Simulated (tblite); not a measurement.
**Molecular dynamics, with input and output: C$_{2}$H$_{11}$AsSi$_{2}$ (part 1 of 3)**

- system: C$_{2}$H$_{11}$AsSi$_{2}$, SMILES CC[As]([SiH3])[SiH3]
- method: GFN2-xTB Langevin dynamics, gas phase (tblite 0.8.0)

It belongs to a series of runs on one base structure; here: H on As replaced by C2H5.

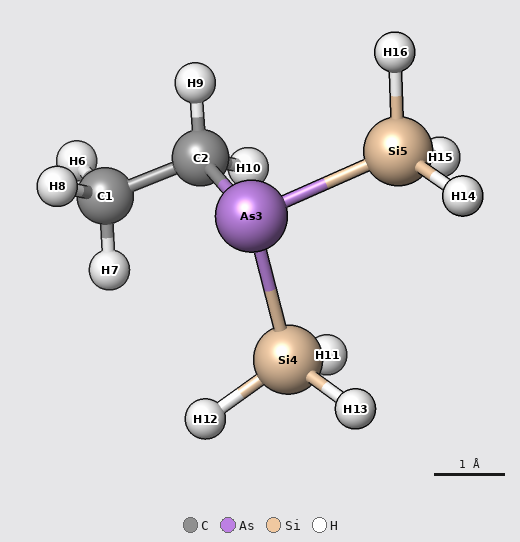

Fig. 1: The starting structure (ball-and-stick view, seen at a tilt; atoms are numbered from 1 in the order of the input).

## Key numbers

| quantity | value |
| --- | --- |
| outcome | finished |
| mean temperature over the second half | 412 K |
| trajectory | 41 frames kept, 1000 fs |
| hardware | 1 CPU thread, shared host |
| wall time | 63 s |
| peak memory | 0.18 GiB |

## Input file
```
{"job": {"kind": "md", "xc": "GFN2-xTB", "basis": "xTB", "temperature": 300, "steps": 2000, "every": 50}, "charge": 0, "multiplicity": 1}
C     -2.295220    -0.574481     0.381894
C     -1.223693     0.466300     0.081246
As     0.349524     0.289993     1.301072
Si     1.260025    -1.629211     0.362329
Si     1.695871     1.819589     0.189537
H     -3.169263    -0.434474    -0.254209
H     -1.909069    -1.580193     0.215558
H     -2.614943    -0.501263     1.422145
H     -1.644706     1.469374     0.212563
H     -0.907306     0.384270    -0.963514
H      1.186073    -1.671098    -1.107433
H      0.561967    -2.831270     0.844245
H      2.671088    -1.778818     0.737493
H      3.082830     1.736186     0.662099
H      1.725163     1.654755    -1.273231
H      1.224059     3.189286     0.444280
```

The first line tells a small driver script what to run in tblite; the rest is the geometry in Å.

Run as:
```bash
OMP_NUM_THREADS=1 python <driver script> task.json out
```

## Output
```
t/fs     T/K      E/eV
    0.0   244.0   -427.73788
   25.0   201.8   -427.39520
   50.0   166.2   -427.35684
   75.0   274.2   -427.16057
  100.0   242.1   -427.23751
  125.0   247.2   -427.19419
  150.0   297.2   -426.98503
  175.0   323.4   -427.00164
  200.0   336.5   -427.10443
  225.0   370.7   -427.04119
  250.0   311.1   -426.88051
  275.0   355.7   -426.88072
  300.0   371.0   -426.91941
  325.0   378.4   -427.05084
  350.0   485.5   -426.84189
  375.0   539.7   -426.95613
  400.0   439.1   -427.04349
  425.0   326.7   -427.04762
  450.0   328.7   -426.81191
  475.0   416.1   -426.99253
  500.0   300.3   -426.99588
  525.0   288.9   -427.13965
  550.0   337.8   -427.23188
  575.0   326.2   -427.09495
  600.0   301.8   -427.01425
  625.0   448.2   -427.16165
  650.0   451.0   -427.09228
  675.0   376.1   -426.89564
  700.0   470.3   -426.90713
  725.0   550.2   -426.94519
  750.0   500.5   -426.85209
  775.0   496.9   -426.83243
  800.0   282.6   -426.38060
  825.0   391.1   -426.57590
  850.0   393.8   -426.66606
  875.0   473.4   -426.94474
  900.0   455.4   -426.78817
  925.0   424.5   -426.91464
  950.0   391.5   -426.95087
  975.0   470.6   -427.18764
 1000.0   531.3   -427.10312
```

## Trajectory as extended XYZ (Å, eV, eV/Å), 41 frames, from step=0 to step=40
```
16
Properties=species:S:1:pos:R:3:forces:R:3 step=0 time_fs=0.0 energy=-427.73788 temperature=244.0
C    -2.2952   -0.5745    0.3819    0.0062   0.0069   0.0003
C    -1.2237    0.4663    0.0812   -0.0024   0.0029   0.0000
As    0.3495    0.2900    1.3011    0.0001  -0.0011   0.0004
Si    1.2600   -1.6292    0.3623   -0.0037   0.0000  -0.0009
Si    1.6959    1.8196    0.1895    0.0087  -0.0037   0.0000
H    -3.1693   -0.4345   -0.2542   -0.0031   0.0022  -0.0091
H    -1.9091   -1.5802    0.2156    0.0031  -0.0084   0.0004
H    -2.6149   -0.5013    1.4221   -0.0037   0.0019   0.0082
H    -1.6447    1.4694    0.2126    0.0000  -0.0025  -0.0029
H    -0.9073    0.3843   -0.9635   -0.0001  -0.0043   0.0044
H     1.1861   -1.6711   -1.1074    0.0017   0.0000  -0.0019
H     0.5620   -2.8313    0.8442   -0.0035  -0.0037   0.0033
H     2.6711   -1.7788    0.7375    0.0002   0.0020  -0.0045
H     3.0828    1.7362    0.6621    0.0029   0.0056   0.0001
H     1.7252    1.6548   -1.2732   -0.0029   0.0053   0.0048
H     1.2241    3.1893    0.4443   -0.0033  -0.0031  -0.0029
16
Properties=species:S:1:pos:R:3:forces:R:3 step=1 time_fs=25.0 energy=-427.39520 temperature=201.8
C    -2.3027   -0.5660    0.3665    0.4315  -1.7047  -0.2491
C    -1.2341    0.4579    0.0425    0.6644  -0.3229  -0.0724
As    0.3752    0.2978    1.3049   -0.5307  -0.1728  -0.3275
Si    1.1678   -1.6388    0.3409    0.6135   0.7365   0.0687
Si    1.7401    1.8009    0.2305    0.2634   0.8297  -0.5304
H    -3.1960   -0.4492   -0.2185   -0.7020   0.8318   0.1300
H    -2.0519   -1.6116    0.0232    0.5419   0.7571   0.6536
H    -2.4877   -0.5984    1.4537   -0.1760   0.0635  -0.5513
H    -1.6620    1.4323    0.1427   -0.2938   0.8536   0.3989
H    -0.9176    0.4300   -1.0098    0.0631  -0.3811   0.1356
H     1.0643   -1.6333   -1.0997   -0.2476  -0.1271  -0.4981
H     0.4939   -2.7258    0.9645   -0.3945  -0.8488   0.2245
H     2.6095   -1.7846    0.5409    0.1345  -0.0722   0.1772
H     3.1511    1.9892    0.6931   -0.5139  -0.1768   0.0391
H     1.9100    1.7871   -1.2713   -0.1903  -0.1384   0.5487
H     0.9860    3.0639    0.5212    0.3366  -0.1276  -0.1475
16
Properties=species:S:1:pos:R:3:forces:R:3 step=2 time_fs=50.0 energy=-427.35684 temperature=166.2
C    -2.2461   -0.5001    0.3377   -0.8231  -0.4524  -1.0558
C    -1.1496    0.5053    0.0734   -0.6678   1.3553  -0.5232
As    0.3468    0.2812    1.3195    0.4736   0.1978  -0.1447
Si    1.1448   -1.7035    0.3222   -0.0700   0.1491  -0.1768
Si    1.7667    1.8518    0.2211   -1.1541   0.6747   0.7825
H    -3.1960   -0.2356   -0.1398   -0.0468   0.5502   0.2581
H    -2.0987   -1.4864   -0.1336    0.7179   0.1754   0.5219
H    -2.3965   -0.5937    1.3944   -0.2065  -0.2547   0.5294
H    -1.5644    1.5728    0.1147    0.3249  -1.1120   0.3976
H    -0.8306    0.4463   -0.9626    0.2524  -0.2424  -0.3032
H     0.8173   -1.7475   -1.1576    0.1850  -0.0559   0.6370
H     0.6071   -2.9577    0.9502    0.2096   0.4700  -0.2333
H     2.6150   -1.6320    0.4954   -0.1788  -0.2528  -0.1078
H     2.9890    1.9744    0.9582    0.6728  -0.0414   0.2716
H     1.9691    1.4902   -1.1335    0.3150  -0.3620  -1.0810
H     1.3057    3.3059    0.0861   -0.0039  -0.7989   0.2277
16
Properties=species:S:1:pos:R:3:forces:R:3 step=3 time_fs=75.0 energy=-427.16057 temperature=274.2
C    -2.2573   -0.4319    0.3594   -0.9073   0.3219   0.3274
C    -1.2006    0.6197    0.0816   -0.7422   1.5356   0.8400
As    0.3387    0.2873    1.2895    0.6379  -0.2773  -0.3564
Si    1.1778   -1.7683    0.3510    1.0420  -0.1574   0.2955
Si    1.7729    1.8493    0.2508    1.1676  -1.9155  -0.5581
H    -3.2395   -0.2597   -0.0769   -0.0319   0.4816  -0.3932
H    -1.9427   -1.3700   -0.0434    0.4279  -0.7130  -0.0948
H    -2.4847   -0.5543    1.4211    0.4036   0.0180   0.1389
H    -1.5422    1.7120    0.3325    0.1506  -1.6451  -0.1182
H    -1.0301    0.6675   -0.9771    0.5115  -0.1744  -0.5619
H     0.8212   -1.9894   -1.0244   -0.4152   0.1349  -0.7051
H     0.7388   -3.0352    0.9727   -0.2126   0.2566   0.2366
H     2.6816   -2.0983    0.2169   -0.7822   0.5757   0.3311
H     3.0675    1.9115    1.0234   -0.5841   0.1704  -0.2731
H     2.2266    1.2540   -1.1409   -0.4020   0.6467   0.9820
H     1.1374    3.1126    0.0713   -0.2635   0.7412  -0.0906
16
Properties=species:S:1:pos:R:3:forces:R:3 step=4 time_fs=100.0 energy=-427.23751 temperature=242.1
C    -2.2899   -0.3631    0.2834   -1.7107   0.2777   0.5315
C    -1.1831    0.6713    0.0709   -0.5917   0.1333   0.4355
As    0.3579    0.2598    1.2558    0.1468  -0.2557   0.3962
Si    1.1754   -1.7651    0.3665   -1.7025   1.1637  -0.9668
Si    1.7626    1.8099    0.3293   -0.5834   1.5174   0.2312
H    -3.2688   -0.1703   -0.2641    1.4134  -0.1583  -0.1243
H    -1.9713   -1.4005    0.1332    0.0412   0.3563  -0.2903
H    -2.6778   -0.3185    1.3185    0.5818   0.0127   0.0065
H    -1.5522    1.7056    0.3507    0.2971  -0.9767  -0.4684
H    -0.8526    0.6521   -0.9609   -0.0690   0.2194  -0.2957
H     0.5991   -1.9587   -1.0487    0.5887  -0.0651   0.8303
H     0.6048   -2.7055    1.2800   -0.2547  -0.8205   0.3014
H     2.5765   -1.7645    0.5308    1.2106  -0.1754  -0.1391
H     2.9578    2.2772    1.0559   -0.1298  -0.2360   0.1090
H     2.2411    1.6380   -1.0235    0.0867  -0.1534  -0.5103
H     0.8512    3.0907    0.2916    0.6756  -0.8394  -0.0465
16
Properties=species:S:1:pos:R:3:forces:R:3 step=5 time_fs=125.0 energy=-427.19419 temperature=247.2
C    -2.3289   -0.2655    0.0909   -0.2958  -0.3889   0.3537
C    -1.1105    0.5954   -0.0336    1.2555   0.0055   0.0822
As    0.3725    0.2400    1.2876   -0.5778   0.0380   0.2265
Si    1.0699   -1.7413    0.3827    1.7218  -0.6828   1.4284
Si    1.7795    1.8383    0.3814    0.5429  -0.8502  -0.2224
H    -3.0174   -0.0250   -0.7272    0.0979  -0.5761   0.1104
H    -2.1006   -1.3415    0.2232   -0.0925   0.4469  -0.7207
H    -2.8147   -0.0017    1.0136   -0.4785   0.2055   0.4892
H    -1.3739    1.6363    0.1896   -0.0287  -0.0195  -0.6746
H    -0.6185    0.4491   -1.0172   -0.5195   0.5146   0.2090
H     0.9987   -1.9388   -1.0066   -0.5443  -0.2148  -1.4400
H     0.6053   -3.0112    1.1049    0.1998   0.8178  -0.4283
H     2.6367   -1.7102    0.4358   -0.9772  -0.1222   0.2828
H     2.7246    2.0680    1.4825    0.2780   0.0355  -0.2418
H     2.3358    1.6412   -0.9995    0.0471  -0.1143   0.5524
H     1.0917    3.0703    0.2089   -0.6288   0.9049  -0.0067
16
Properties=species:S:1:pos:R:3:forces:R:3 step=6 time_fs=150.0 energy=-426.98503 temperature=297.2
C    -2.2971   -0.2255   -0.1769    0.0076   1.1279   1.3712
C    -1.0256    0.6373   -0.1916    1.0564  -1.5920   1.4571
As    0.3502    0.2561    1.3604   -0.5865  -0.1551  -0.7303
Si    1.0702   -1.7893    0.4074   -3.3949   0.7121  -1.1412
Si    1.7988    1.8261    0.4181    0.3840  -0.3391  -0.7847
H    -2.6974    0.0214   -1.1244   -1.1712  -0.1825  -0.7775
H    -2.0560   -1.2670   -0.1199    0.2500  -0.5247  -0.1053
H    -3.0406   -0.0305    0.6622    1.0007   0.1466  -0.9952
H    -1.1520    1.6904   -0.1285   -0.6595   0.7706  -0.1596
H    -0.4836    0.3721   -1.0987    0.0172   0.2189  -0.1083
H     0.4618   -1.7959   -1.0426    0.8072   0.1144   0.8143
H     0.2895   -2.9667    0.8426    0.1088   0.1086   0.3850
H     2.3916   -2.1356    0.4680    2.4562  -0.5340   0.0256
H     2.9759    2.2231    1.2133   -0.2854   0.1009   0.1104
H     2.5085    1.2238   -0.8014   -0.4923   0.4270   0.4556
H     0.9557    3.0045   -0.0013    0.5017  -0.3994   0.1828
16
Properties=species:S:1:pos:R:3:forces:R:3 step=7 time_fs=175.0 energy=-427.00164 temperature=323.4
C    -2.2176   -0.1830   -0.3423    1.6370   0.4943   3.3198
C    -0.9044    0.6590   -0.1625   -0.8065  -0.3547   1.3851
As    0.3197    0.2597    1.3867    0.4142  -0.2754  -0.7723
Si    1.0015   -1.8161    0.4043    1.2258   1.1800   0.1375
Si    1.8332    1.7729    0.4015   -0.7319   0.3591   0.7269
H    -2.4615    0.1112   -1.2864   -1.5831   0.1399  -2.2966
H    -1.9933   -1.2463   -0.2301   -0.1889   0.1478  -0.2577
H    -2.9544    0.1181    0.4592    0.6105  -0.3609  -1.0303
H    -1.1725    1.6847    0.0779   -0.3362   0.3102  -0.4119
H    -0.3554    0.6530   -1.0800    0.3522  -0.0502  -0.5533
H     0.8201   -1.6756   -1.0652   -0.1748  -0.3706   0.3141
H     0.2077   -2.7087    1.2219   -0.1207  -0.6151  -0.1818
H     2.5122   -2.0883    0.5325   -0.9745   0.0184   0.0390
H     2.7047    2.4993    1.3073    0.3329  -0.1373   0.2990
H     2.5515    1.3299   -0.7420    0.6164  -0.4876  -0.6866
H     1.0972    2.9205   -0.1547   -0.2722   0.0022  -0.0309
16
Properties=species:S:1:pos:R:3:forces:R:3 step=8 time_fs=200.0 energy=-427.10443 temperature=336.5
C    -2.1198   -0.1525   -0.4244    1.4299  -0.3670  -0.2246
C    -0.9288    0.7590   -0.1282    0.3748  -0.9127  -0.8174
As    0.2860    0.2385    1.3687    0.0343   0.0895  -0.3818
Si    1.0223   -1.7950    0.4330    0.6445  -0.5883   0.8157
Si    1.8435    1.8004    0.4369    1.0466  -2.1638   0.6070
H    -2.6191    0.1498   -1.3520   -0.0230  -0.2513   0.4216
H    -1.7837   -1.2115   -0.4539   -0.2660   0.5658  -0.3267
H    -2.6889   -0.0366    0.4481   -1.5942  -0.0915   0.8175
H    -1.2892    1.7609   -0.0117   -0.1675   0.6879   0.2096
H    -0.2550    0.7456   -0.9830   -0.0690   0.1554  -0.4457
H     0.8575   -2.1594   -0.9583    0.0016   0.3205  -0.5924
H     0.4003   -3.0625    0.9836    0.1523   0.6400   0.1564
H     2.5119   -1.9162    0.7346   -0.7299   0.0475  -0.1607
H     2.5641    2.2143    1.6433    0.1257   0.4249  -0.1743
H     2.8743    1.0395   -0.4424   -0.6899   0.6639   0.4868
H     1.1551    2.7608   -0.3504   -0.2701   0.7792  -0.3913
16
Properties=species:S:1:pos:R:3:forces:R:3 step=9 time_fs=225.0 energy=-427.04119 temperature=370.7
C    -2.1003   -0.2097   -0.4414    1.3871   0.0404  -2.5864
C    -0.9684    0.7754   -0.1918    0.8771  -0.3122  -1.1513
As    0.2829    0.2454    1.3415   -0.3164   0.0102  -0.6455
Si    1.0363   -1.7874    0.4164   -0.9408   1.1776  -1.2023
Si    1.8504    1.7556    0.5725   -0.4851   1.1403  -0.8223
H    -2.8393    0.1118   -1.2358    0.8469  -0.2645   0.9715
H    -1.6235   -1.1704   -0.7467   -0.5851   0.5184  -0.0187
H    -2.5104   -0.3415    0.4751   -1.9805  -0.6263   2.4713
H    -1.3173    1.7597    0.0633   -0.4215   0.4981   0.1212
H    -0.4199    0.8826   -1.1642    0.0030   0.0253   0.7455
H     0.5663   -1.8954   -1.0488    0.3019  -0.0953   0.9437
H     0.5361   -2.7983    1.2785   -0.6109  -0.8604   0.4448
H     2.4259   -2.0375    0.4242    1.2741  -0.0318  -0.0919
H     2.7050    2.5246    1.4247    0.3307   0.1651   0.9730
H     2.8503    1.2861   -0.3553    0.2232  -0.4373  -0.5073
H     1.2297    2.9808   -0.1572    0.0962  -0.9475   0.3546
16
Properties=species:S:1:pos:R:3:forces:R:3 step=10 time_fs=250.0 energy=-426.88051 temperature=311.1
C    -2.0292   -0.2802   -0.4105   -1.3113  -0.3440  -1.4995
C    -0.9350    0.7025   -0.1600   -0.6287   1.6607  -2.2605
As    0.2724    0.2609    1.2710   -0.2055  -0.0681   0.4612
Si    0.9800   -1.7299    0.4131    0.8871  -0.2186   0.1806
Si    1.9230    1.7482    0.7057    0.1045  -1.0307   0.2096
H    -2.8626    0.2668   -0.9168    0.2950  -0.5651   0.3969
H    -1.7210   -1.0575   -1.1245    0.0283   0.0963   0.2675
H    -2.4086   -0.7813    0.4485   -0.3100  -0.1978   0.8366
H    -1.4480    1.6727    0.0780    0.4882  -0.4045   0.1902
H    -0.5936    0.8897   -1.2597    0.5489  -0.0398   1.7272
H     0.4654   -2.0462   -0.9006   -0.1359  -0.1281  -0.4300
H     0.3833   -2.7749    1.3115    0.5157   0.1447  -0.2780
H     2.5054   -1.6352    0.1627   -0.8852  -0.4047   0.3436
H     2.3544    1.9640    2.1087    0.5433   0.3974  -0.4301
H     2.8483    1.0470   -0.2559   -0.0695   0.6456   0.4444
H     1.2449    2.8836    0.1241    0.1351   0.4568  -0.1597
16
Properties=species:S:1:pos:R:3:forces:R:3 step=11 time_fs=275.0 energy=-426.88072 temperature=355.7
C    -2.1692   -0.3415   -0.4637    0.6151  -0.8184   3.3312
C    -1.0505    0.7066   -0.2353   -0.0777   0.3207  -1.1676
As    0.2807    0.2656    1.2747   -1.1324   0.4638   0.0608
Si    0.9365   -1.6975    0.3434    0.8748  -0.2577  -1.5884
Si    2.0183    1.7294    0.8363    0.6002   0.9707  -0.7012
H    -3.0196    0.0826   -0.8801   -1.4651   1.0097  -0.6826
H    -1.8774   -1.1266   -1.1109    0.5620  -0.7923  -0.4058
H    -2.5414   -0.8527    0.5566    0.8971   1.0568  -1.8456
H    -1.5482    1.7062   -0.1214    0.5383  -0.6674   0.3824
H    -0.5047    0.7940   -1.2290   -0.2615  -0.0814   1.0097
H     0.4699   -1.8913   -1.0960    0.2458   0.2040   0.6872
H     0.6333   -2.9459    0.9515   -0.7421  -0.7235   0.6881
H     2.3941   -1.9473    0.3021    0.0629   0.4153  -0.1092
H     2.9517    2.2799    1.8409   -0.5417  -0.1423   0.5048
H     3.1171    1.3158   -0.0268    0.0172  -0.5296  -0.4707
H     1.5968    2.9791    0.1122   -0.1930  -0.4284   0.3068
16
Properties=species:S:1:pos:R:3:forces:R:3 step=12 time_fs=300.0 energy=-426.91941 temperature=371.0
C    -2.2767   -0.3623   -0.3907    1.2010   0.4240   2.3329
C    -1.0559    0.7149   -0.2253   -2.2077  -0.5765   0.7121
As    0.2542    0.2774    1.2807   -0.0720   0.0103  -0.8792
Si    0.9417   -1.6925    0.2052    0.0382   0.1563   0.2255
Si    2.1756    1.7186    0.8893   -1.6225  -0.7182  -0.4773
H    -3.0176   -0.1838   -1.1353   -0.0512   0.7312  -0.7229
H    -1.9358   -1.4044   -0.5527    0.1423   0.7182   0.2436
H    -2.8542   -0.3271    0.6032    0.8904  -0.2150  -1.2014
H    -1.5503    1.6793    0.0564    0.2451  -0.5679  -0.1215
H    -0.5541    0.9161   -1.1457    0.3428  -0.2306  -0.6985
H     0.6945   -1.6780   -1.2460   -0.1221  -0.0383   0.0186
H     0.0182   -2.6615    0.8579    0.4060  -0.1339  -0.2759
H     2.3849   -2.0785    0.2388   -0.4153   0.0304   0.2554
H     2.4458    1.8157    2.3151    0.6265   0.3670   0.0636
H     3.0698    0.9172    0.0353    0.2459   0.3728   0.2093
H     1.7626    2.9841    0.2106    0.3526  -0.3297   0.3157
```
